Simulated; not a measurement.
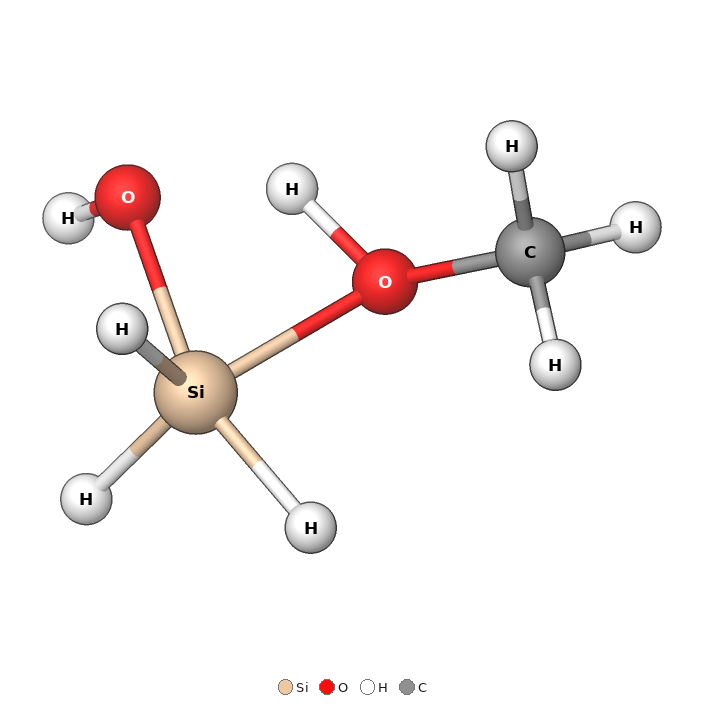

The structure as it stands in the input.

Input file:

```yaml
crystal:
  periodic: [false, false, false]
  atoms:
    - {symbol: Si, position_ang: [-1.147421, 0.333491, -0.285424]}
    - {symbol: O, position_ang: [-1.211502, -0.862015, 1.181794]}
    - {symbol: H, position_ang: [-0.582151, 1.340258, -1.269206]}
    - {symbol: H, position_ang: [-1.587722, -0.734954, -1.219283]}
    - {symbol: H, position_ang: [-2.212428, 1.184563, 0.327855]}
    - {symbol: H, position_ang: [0.068023, -0.574963, 1.073840]}
    - {symbol: O, position_ang: [0.564052, 0.148393, 0.394581]}
    - {symbol: C, position_ang: [1.729710, -0.045387, -0.383876]}
    - {symbol: H, position_ang: [-1.697784, -0.537748, 1.941866]}
    - {symbol: H, position_ang: [2.603681, 0.236613, 0.204133]}
    - {symbol: H, position_ang: [1.815983, -1.086523, -0.703578]}
    - {symbol: H, position_ang: [1.657660, 0.598372, -1.262703]}
basis:
  gaussian: {orbitals: STO-3G}
hamiltonian: {xc: pbe, dispersion: d4}
md: {n_steps: 40, timestep: 0.75, temperature: 700, ensemble: nve, seed: 362, initial_velocities: maxwell_boltzmann}
```

Command:

```sh
dft run in.yaml --threads 4 --pin off --events-out ev --progress --plain --max-ram 9574MiB
```

Output (its end):

```
mean field -12965.53413524 eV, -476.4745911155 hartree, gradient 2.0e-5 eV, S^2 0.000000; 0 other end points of the search recorded, 0 dependent functions left out
the calculation of the forces begins
reference -12965.53415775 eV, -476.4745919427 hartree; 22, 22 occupied and 10, 10 virtual orbitals, 461 factors
md step    39: t =    29.25 fs  T =   520.5 K  F+E_penalty+E_count = -12965.73475593 eV  E_kin = 0.672802 eV  conserved = -12965.06195370 eV  (27 SCF iters, 3 dispersion substeps)
these checks for a lower state are left out or cut short: starts, cluster_reference, orbital_swaps, neighbouring_geometries, increment
461 factors; integrals over basis functions are off by at most 2.1e-5 eV
mean field -12965.63952315 eV, -476.4784640495 hartree, gradient 2.1e-5 eV, S^2 0.000000; 0 other end points of the search recorded, 0 dependent functions left out
the calculation of the forces begins
reference -12965.63954557 eV, -476.4784648734 hartree; 22, 22 occupied and 10, 10 virtual orbitals, 461 factors
461 factors; integrals over basis functions are off by at most 2.1e-5 eV
mean field -12965.63952315 eV, -476.4784640495 hartree, gradient 2.1e-5 eV, S^2 0.000000; 1 other end points of the search recorded, 0 dependent functions left out
the calculation of the forces begins
reference -12965.63954557 eV, -476.4784648734 hartree; 22, 22 occupied and 10, 10 virtual orbitals, 461 factors
md step    40: t =    30.00 fs  T =   599.1 K  F+E_penalty+E_count = -12965.83859631 eV  E_kin = 0.774377 eV  conserved = -12965.06421941 eV  (24 SCF iters, 3 dispersion substeps)
Total energy: -12965.83861873 eV, -476.4857806773 hartree
Atom 0 at    -1.170830     0.421298    -0.397842 Å, force     2.416826     0.351798     1.802716 eV/Å
Atom 1 at    -1.125393    -1.152842     1.263386 Å, force     2.148711     3.008069    -0.291334 eV/Å
Atom 2 at    -0.774097     1.119990    -1.596661 Å, force     0.479640     0.255450    -0.386575 eV/Å
Atom 3 at    -2.161529    -0.409668    -0.927691 Å, force    -1.288414    -1.192922    -0.551883 eV/Å
Atom 4 at    -1.691924     1.454614     0.482072 Å, force    -0.420220    -0.079388    -0.038440 eV/Å
Atom 5 at     0.006689    -0.765756     1.218454 Å, force    -1.808400    -0.049509    -0.480791 eV/Å
Atom 6 at     0.562543     0.377120     0.435778 Å, force    -1.752939    -0.612184     0.806024 eV/Å
Atom 7 at     1.671138    -0.151098    -0.306383 Å, force     1.313614    -0.838811    -2.201342 eV/Å
Atom 8 at    -1.386976    -0.279907     1.814233 Å, force    -0.241764    -1.344132     0.184697 eV/Å
Atom 9 at     2.653015     0.157266     0.152053 Å, force    -0.475379    -0.115134     0.254462 eV/Å
Atom 10 at     1.692060    -1.289834    -0.413402 Å, force    -0.095036     0.711131     0.268091 eV/Å
Atom 11 at     1.735389     0.237692    -1.376216 Å, force    -0.276641    -0.094369     0.634375 eV/Å
Dipole moment:     0.156049    -0.018372     0.057781 e Å
```

The run converged.

Time and hardware: the run behind this (12 atoms in its input) took 19 s on 4 threads of Arm Neoverse V2. The host was shared with other jobs. The program was a development build.
